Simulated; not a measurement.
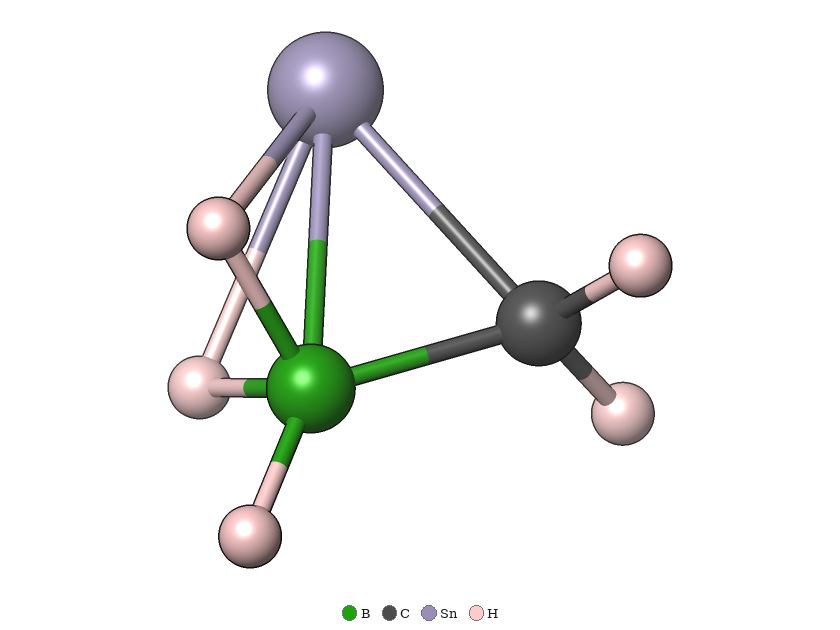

The computed structure is the end point of a PBE-D4/def2-SVP optimisation. No frequency run is at hand to confirm it as a minimum. Level of theory: RKS PBE-D4/def2-SVP, core potentials on Sn.

> What is the dipole moment?

2.57 D.

> Estimate the dispersion correction.

−14.8 kJ/mol.

Run time: the run behind this (8 atoms in its input) took 11 s (wall time) on 2 threads of Arm Neoverse V1. The host was shared with other jobs. The program was a development build.
